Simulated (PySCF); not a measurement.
**BrGeH₇Si₂ (SMILES [GeH3][SiH2][SiH2]Br): density, localisation and related maps**

```xyz
11

Ge   -2.0368    0.0111    0.0015
Si    0.1493   -0.6840    0.6552
Si    1.7527    0.5372   -0.5322
Br    3.7959   -0.1073    0.1082
H    -2.2053    1.5210    0.2533
H    -2.2437   -0.2598   -1.5002
H    -3.1127   -0.7486    0.7981
H     0.3370   -2.1372    0.3553
H     0.3516   -0.4562    2.1192
H     1.6308    0.2996   -2.0009
H     1.6274    2.0008   -0.2676
```

Geometry: PBE0-D3(BJ)/def2-SVP.

The calculation used B3LYP/def2-SVPD, SCF density, gas phase (PySCF 2.14.0).

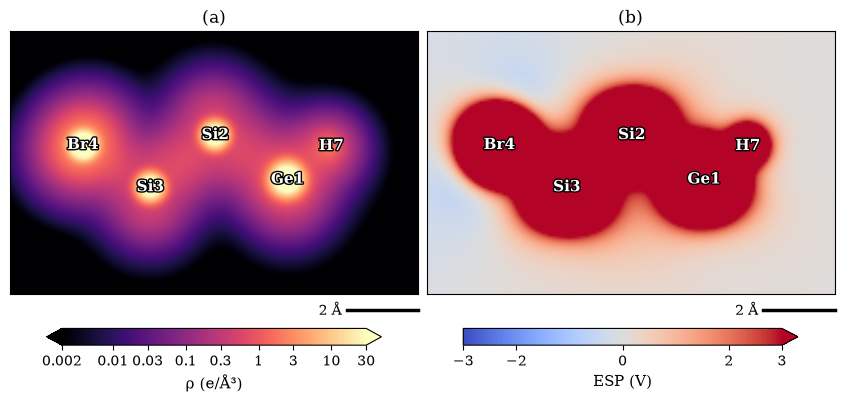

Figure 1. (a) electron density; (b) molecular electrostatic potential on the plane of atoms Si2, Si3 and Br4.

Interpret the plot.

Answer. The plane passes through Ge, Si, Br and H nuclei.
Si–Br (2.24 Å): ρ is about 0.74 e/Å³ halfway.
Si–Si (2.34 Å): ρ is about 0.65 e/Å³ halfway.
Si–Ge (2.39 Å): the density is about 0.6 e/Å³ at the midpoint.
Ge–H (1.54 Å): ρ is about 1 e/Å³ halfway.
In this plane, outside the dense part of the molecule, the potential is most negative (−0.5 V) near Br4.

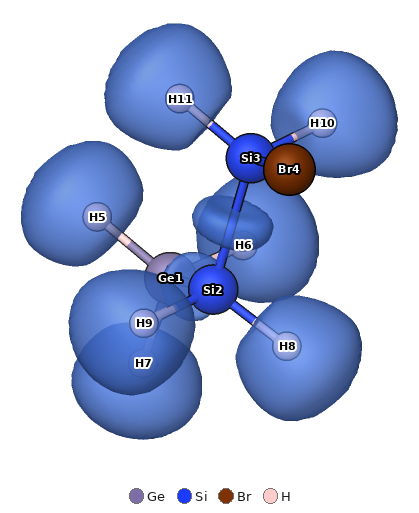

Figure 2. Isosurface of the ELF at 0.9 (blue), seen at an oblique angle. Core shells and regions of very low density are left out.

Where are the electrons localised?

Answer. The ELF exceeds this value in one region between bonded Ge–Si atoms (shared pairs), one region between bonded Si–Si atoms (shared pairs) and seven regions around hydrogen nuclei.


Si–Br (2.24 Å): the ELF peaks at about 0.85 between the atoms; a shared but strongly polarised pair. Si–Si (2.34 Å): the ELF peaks at about 1 between the atoms, as expected for localised, covalent bonding.

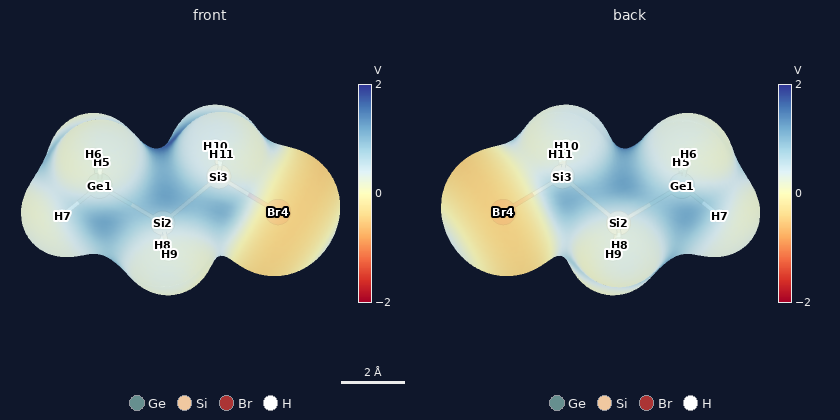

Figure 3. The electrostatic potential painted on the density surface at 0.002 e/bohr³, seen from the front and from behind; red is negative and blue positive.

Which sites attract a positive test charge, and which a negative one?

Answer. A positive charge is drawn to the negative regions and a negative charge to the positive ones. The most negative region (about −0.5 V, or −12 kcal/mol for a unit charge) lies over Br4, the most positive (about +1.6 V, or +37 kcal/mol for a unit charge) over Ge1 and Si3. Br4 shows a σ-hole: about +0.4 V, or +9 kcal/mol for a unit charge at the tip opposite its bond, against about −0.4 V, or −9 kcal/mol for a unit charge on its flanks.

Time and hardware: the TDDFT B3LYP/def2-SVPD run behind this (11 atoms in its input) took 5.2 min of wall time on one thread of Arm Neoverse N1, with a peak memory of 0.93 GiB. The host was shared, so the time is rough.
